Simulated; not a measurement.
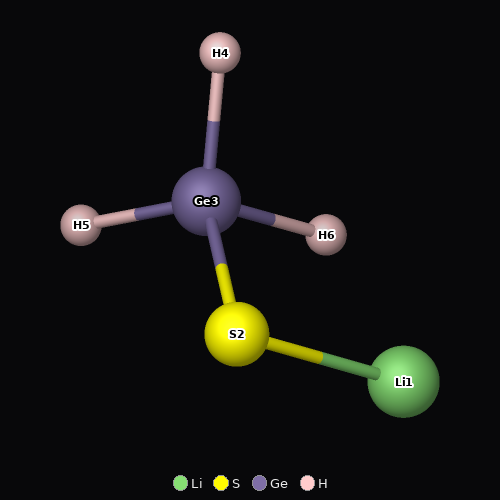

The system is GeH₃LiS (SMILES [Li][S][GeH3]) with the probe Cl-; the picture shows it without the atoms that are moved over the map. 
- The probe is moved over a plane parallel to the molecule's main plane, 4.35 Å above it.
- Coordinates scanned: (1) x of the probe's Cl atom; (2) y of the probe's Cl atom.
- Nothing is relaxed (molecule and probe rigid).
- The scan uses a 19 × 17 grid.
- All energies are given in eV relative to the lowest grid point.
- Method: RHF/def2-SVPD.

Range: x of the probe's Cl atom from −3.51 to 3.51 Å; y of the probe's Cl atom from −3.12 to 3.12 Å.

> Predict the map.

The lowest grid point is at x of the probe's Cl atom = 2.73 Å, y of the probe's Cl atom = 1.95 Å. It is the only kind of minimum in the scanned range. The highest grid point, x of the probe's Cl atom = −1.17 Å, y of the probe's Cl atom = −3.12 Å, lies 0.76 eV above the lowest. Fitted over the points near the minimum, the curvatures are about 0.053 and 0.066 eV/Å² along the soft and the stiff direction.

```tsv
y of the probe's Cl atom ↓, x of the probe's Cl atom →	−3.51	−2.73	−1.95	−1.17	−0.39	0.39	1.17	1.95	2.73	3.51
2.73	0.42	0.39	0.34	0.29	0.22	0.15	0.08	0.03	0.02	0.03
1.95	0.44	0.42	0.38	0.32	0.24	0.16	0.07	0.02	0.00	0.01
1.17	0.48	0.46	0.44	0.38	0.30	0.21	0.12	0.05	0.02	0.03
0.39	0.52	0.52	0.51	0.47	0.40	0.31	0.21	0.13	0.09	0.08
−0.39	0.57	0.58	0.59	0.57	0.53	0.45	0.35	0.26	0.19	0.17
−1.17	0.62	0.64	0.66	0.67	0.64	0.58	0.48	0.38	0.31	0.26
−1.95	0.66	0.69	0.72	0.73	0.72	0.66	0.58	0.49	0.41	0.35
−2.73	0.68	0.71	0.74	0.76	0.75	0.71	0.64	0.56	0.48	0.43
```

The table holds every second grid line.

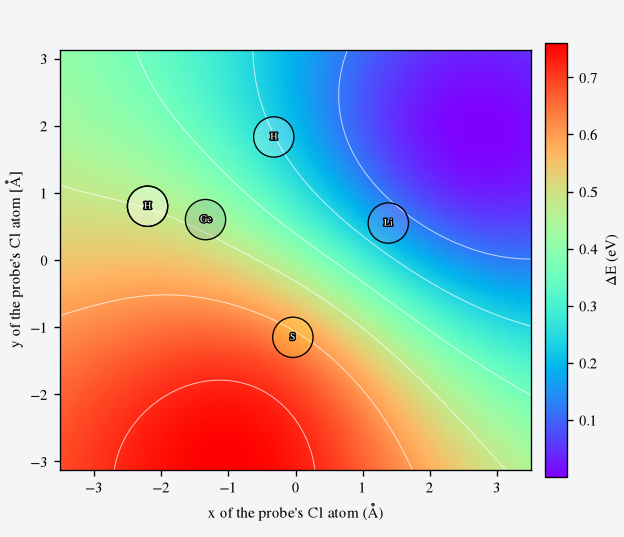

In the figure: a smooth colour map with a few white contour lines, labelled circles for the molecule's atoms, projected on the plane. Between grid points the surface is interpolated.

The whole map (323 points run) took 16 min on 1 thread of Intel(R) Xeon(R) 6975P-C (Granite Rapids) (shared host).
